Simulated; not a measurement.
Run report: MgAu₃, phonon calculation

- system: MgAu₃ (P4/mmm, 4 atoms in the cell)
- method: DFT PBE, scalar-relativistic, plane waves, PAW

The structure was made by a generator, so it may or may not be a known phase. The run did not end well. Figures and captions count atoms from 1; the log counts them from 0 in places.

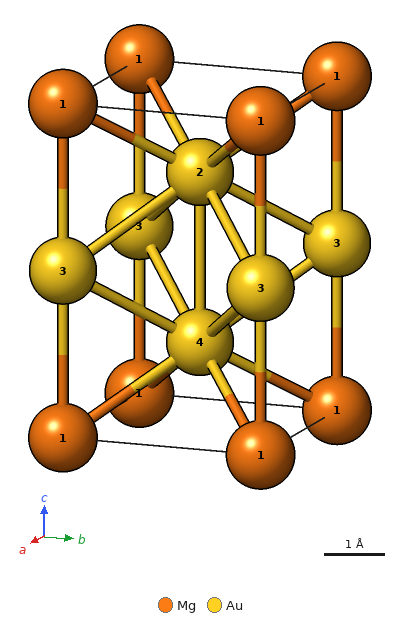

**Figure 1.** The structure as given in the input (ball-and-stick view of the cell of the calculation, seen slightly off an axis; atoms are numbered from 1 in the order of the input).

Input file:
```yaml
crystal:
  lattice:
    - [3.5527755315, 0.0, 0.0]
    - [0.0, 3.5527755315, 0.0]
    - [0.0, 0.0, 5.7479282819]
  atoms:
    - { symbol: Mg, position: [0.0, 0.0, 0.0] }
    - { symbol: Au, position: [0.5, 0.5, 0.7545277785] }
    - { symbol: Au, position: [0.0, 0.0, 0.5] }
    - { symbol: Au, position: [0.5, 0.5, 0.2454722215] }
basis:
  ecutwfc: 420
kpoints:
  mp_grid: { grid: [14, 14, 8] }
hamiltonian:
  xc: pbe
scf:
  occupations: { method: fermi_dirac, width: 0.15 }
output:
  eigenvalues: true
phonons:
  method: dfpt
  eigenvectors: true
  qmesh: [2, 2, 1]
  temperatures: { t_max: 1000, t_step: 100 }
  qpath:
    path:
      - [[0.0, 0.0, 0.0], [0.0, 0.5, 0.0], [0.5, 0.5, 0.0], [0.0, 0.0, 0.0], [0.0, 0.0, 0.5], [0.0, 0.5, 0.5], [0.5, 0.5, 0.5], [0.0, 0.0, 0.5]]
      - [[0.0, 0.5, 0.0], [0.0, 0.5, 0.5]]
      - [[0.5, 0.5, 0.0], [0.5, 0.5, 0.5]]
    npoints: 8
```

Hardware: 1 thread of Intel Xeon @ 2.90GHz (Ice Lake), 192 GiB of memory available, shared host.

Command:
```bash
dft run input.yaml --threads 1 --pin off --max-ram 3072MiB --backend cpu --events-out ev --progress --plain --runs-dir out
```

The program's output:
```
band count auto-derived: 42 (N_el = 67.0; filled up to band 34; 41 by the electrons, moments and atoms)
Engine: dft, x86_64-unknown-linux-gnu
Pseudopotentials: kind: paw
Pseudopotential: Mg, paw, valence charge 10, recommended cutoff 420 eV (normal), Mg.paw
Pseudopotential: Au, paw, valence charge 19, recommended cutoff 420 eV (normal), Au.paw
Functional definition: PBE
  parameter kappa = 0.804
  parameter beta = 0.06672455060314922
  exchange = pbe_x(kappa = kappa, mu = beta*pi^2/3)
  correlation = pbe_c(beta = beta)
Crystal: 4 atoms, lattice volume = 72.552 Å³
Basis set: ecut = 420 eV, 1415 PW (Γ), exchange–correlation on 48×48×80 points (8 copies of the dense FFT grid, shifted against one another)
Bands: 42, of which v1, the nominal top of the filled ones, is band 34 counted from 1 (33 counted from 0)
Symmetry: 16 space group operations
k-points: 180 of 1568
Non-local potential: Mg, projectors of the file, l = 0: 3, l = 1: 2, l = 2: 1
Non-local potential: Au, projectors of the file, l = 0: 3, l = 1: 2, l = 2: 2, l = 3: 1
PAW form: soft (Blöchl's): semilocal exchange-correlation on the pseudo side does not see the compensation charge
PAW one-centre angular grid: Mg, 110 points (default); XC on 64 Gauss nodes
PAW one-centre angular grid: Au, 590 points (default); XC on 64 Gauss nodes
Initial density: superposition of atomic densities (neutral atoms: chi_scale 0, normalization atom), corrected by the library's trained network
Initial wavefunctions: pseudopotential atomic-orbital guess
Functional: x = pbe(κ = 0.804, μ = 0.2195149727645171), c = pbe(β = 0.06672455060314922)
SCF iter   1: F=—  HF=-41373.277870 eV  |F-HF|=—  |Δ(HF+E_count)|=         —  Δρ=1.56e-3  dr2=1.79e-3  ethr=1.77e-3  ⟨swp⟩=6.6  Hψ=27543  notcnv=0  defer=88
preconditioner: auto → Kerker (q_TF=auto, 2.692 Å⁻¹)  [metal: Δε(μ)=0.038 eV  Ē_g=10.426 eV  σ=0.150 eV  W_gap=0.06  n_scr=20 (ndim 8)  ℏωp=25.8 eV  f_vac=0.000  D(μ)=1.26/eV (n_scr^D=6)]
SCF iter   2: F=—  HF=-41373.280426 eV  |F-HF|=—  |Δ(HF+E_count)|=   2.56e-3  Δρ=9.19e-4  dr2=7.52e-4  ethr=2.66e-6  ⟨swp⟩=2.6  Hψ=15307  notcnv=0  defer=88
SCF iter   3: F=—  HF=-41373.280511 eV  |F-HF|=—  |Δ(HF+E_count)|=   8.53e-5  Δρ=2.07e-4  dr2=1.27e-4  ethr=1.12e-6  ⟨swp⟩=2.0  Hψ=8359  notcnv=0  defer=88
SCF iter   4: F=—  HF=-41373.280481 eV  |F-HF|=—  |Δ(HF+E_count)|=   3.03e-5  Δρ=1.19e-4  dr2=1.63e-5  ethr=1.89e-7  ⟨swp⟩=1.6  Hψ=7653  notcnv=0  defer=88
SCF iter   5: F=—  HF=-41373.280477 eV  |F-HF|=—  |Δ(HF+E_count)|=   3.43e-6  Δρ=2.82e-5  dr2=5.08e-7  ethr=2.43e-8  ⟨swp⟩=2.0  Hψ=10145  notcnv=0  defer=88
SCF iter   6: F=—  HF=-41373.280475 eV  |F-HF|=—  |Δ(HF+E_count)|=   2.68e-6  Δρ=9.27e-6  dr2=7.97e-8  ethr=7.59e-10  ⟨swp⟩=2.0  Hψ=11459  notcnv=0  defer=88
SCF iter   7: F=—  HF=-41373.280475 eV  |F-HF|=—  |Δ(HF+E_count)|=   1.01e-8  Δρ=2.64e-6  dr2=4.95e-9  ethr=1.19e-10  ⟨swp⟩=2.1  Hψ=12652  notcnv=0  defer=88
SCF iter   8: F=—  HF=-41373.280475 eV  |F-HF|=—  |Δ(HF+E_count)|=  1.16e-10  Δρ=8.57e-7  dr2=5.14e-10  ethr=7.39e-12  ⟨swp⟩=2.1  Hψ=11979  notcnv=0  defer=88
SCF iter   9: F=—  HF=-41373.280475 eV  |F-HF|=—  |Δ(HF+E_count)|=  1.46e-11  Δρ=2.04e-7  dr2=3.13e-11  ethr=1.00e-12  ⟨swp⟩=2.8  Hψ=14213  notcnv=0  defer=88
SCF iter  10: F=-41373.280475 eV  HF=-41373.280475 eV  |F-HF|=7.28e-12  |Δ(HF+E_count)|=  7.28e-12  Δρ=6.51e-8  dr2=3.16e-12  ethr=1.00e-12  ⟨swp⟩=9.2  Hψ=36329  notcnv=0
SCF 1 converged in 10 iterations: F = -41373.280475 eV  dr2 = 3.16e-12
  greatest PAW one-centre occupation: 1.000 electrons in one spin orbital (limit 2), on the Au atom at site 3 (counted from 0), in its partial waves of l = 0
```

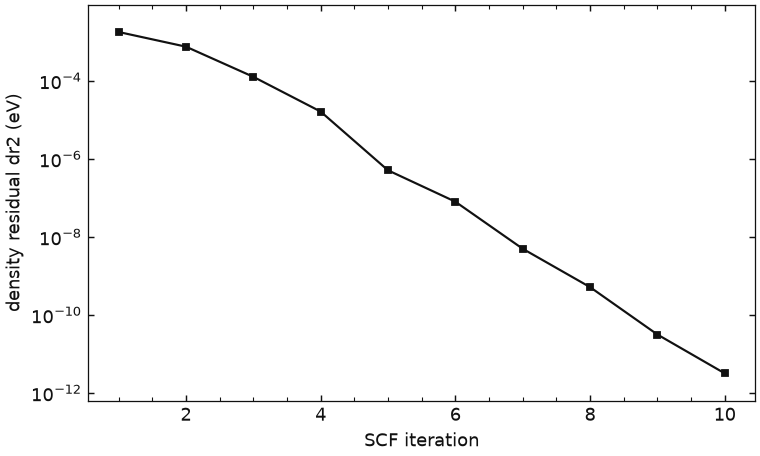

**Figure 2.** Convergence of the self-consistent field: density residual dr2 against the SCF iteration. The run ended after 10 iterations.

```
phonons: the bands overlap, so this run is a metal and interpolates without the dipole-dipole term. If the crystal is really an insulator or semiconductor, its LO-TO splitting is missing
NSCF: frozen V_eff on 180 k-points
WARN: eigensolver did not converge (k=54): 1 band(s) unlocked after 20 sweeps at ethr=2.16e-12 eV (storage-precision floor; scheduled 1.00e-12 eV) (lowest unlocked band 41, counted from 0; max residual 9.30e-6 eV among the unlocked bands, 9.30e-6 eV over every band; other slots of this pass that fall short are told together in one closing line; warning suppressed until the next SCF loop or pass starts)
WARN: eigensolver did not converge in 2 slots of this pass, the one above among them; of largest residual over every band (k=54): 1 band(s) unlocked (lowest unlocked band 41, counted from 0; max residual 9.30e-6 eV among the unlocked bands, 9.30e-6 eV over every band); of lowest unlocked band (k=54): band 41
NSCF: frozen V_eff on 320 k-points
DFPT response loops at q = (0, 0, 0) (fractional): preconditioner auto → Kerker (q_TF=auto, 2.692 Å⁻¹) (partly filled bands, converged f_vac=0.000); β = 1.00, the filter's whole step (`scf.mixing.beta` (0.50) is not read by the response loops under this deck's `scf.mixing.preconditioner`; to damp them name `kerker` or `kerker_dos`, under which they read `scf.mixing.beta`, and type it under 1.00, their step now; both keys bind the ground state too); Broyden in place of MSR1
NSCF: frozen V_eff on 640 k-points
DFPT response loops at q = (0, -0.5, 0) (fractional): mixed as the last ones told, above
NSCF: frozen V_eff on 640 k-points
DFPT response loops at q = (-0.5, -0.5, 0) (fractional): mixed as the last ones told, above
```

What the run reported:

- outcome: stopped at the time limit
- space group (tolerance 0.01 Å): P4/mmm (123)
- wall time: 25 min
- peak memory: 2.2 GiB

The run was cut off by its time limit, so the output is incomplete. Results for this metal are sensitive to the k-point mesh. Warnings of the run: the eigensolver left some states unconverged.
